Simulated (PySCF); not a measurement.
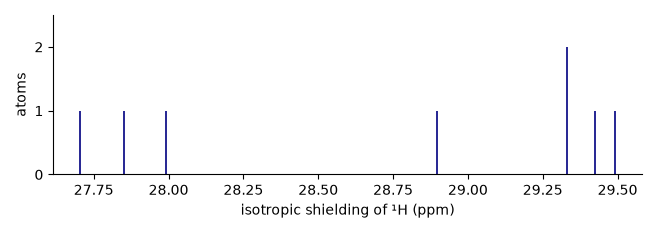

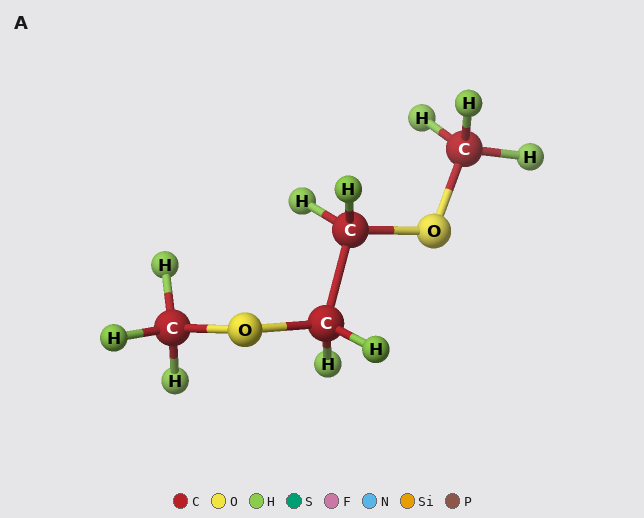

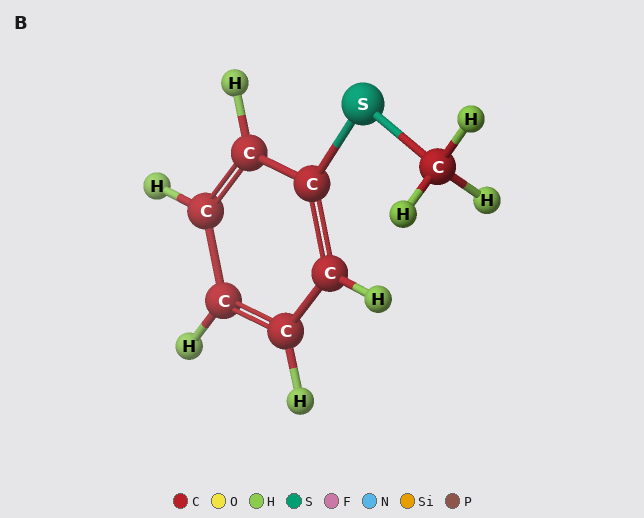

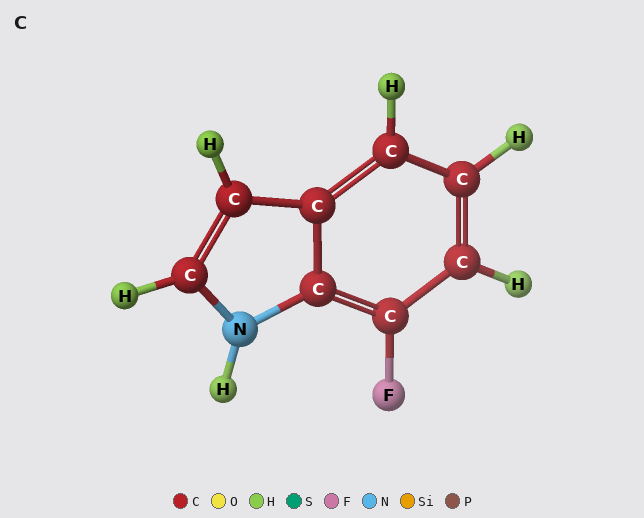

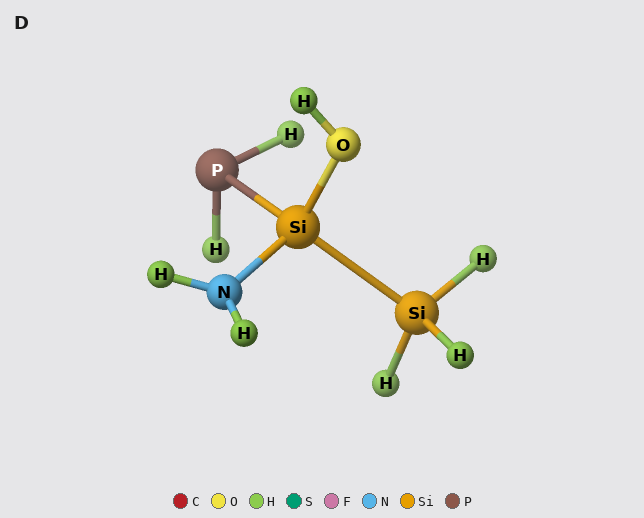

The sticks are computed shieldings of one of the molecules, for one fixed geometry (PBE0-D3(BJ)/def2-SVP) with near-equal lines merged to their mean. Low shielding means a high chemical shift. Method: GIAO PBE0/pcSseg-1 NMR shielding, non-relativistic, IEF-PCM acetonitrile (PySCF 2.14.0).

### Which molecule gives this pattern?

D, `N[Si@@](O)([SiH3])P`. Its 8 H atoms give lines at 27.70, 27.85, 27.99, 28.90, 29.33 (2 atoms), 29.42, 29.49 ppm.

Run times: 4 timed runs behind this (PBE0/pcSseg-1 NMR shielding; inputs of 13 to 16 atoms) took 12 to 31 s of wall time each, on one thread (processor not recorded).
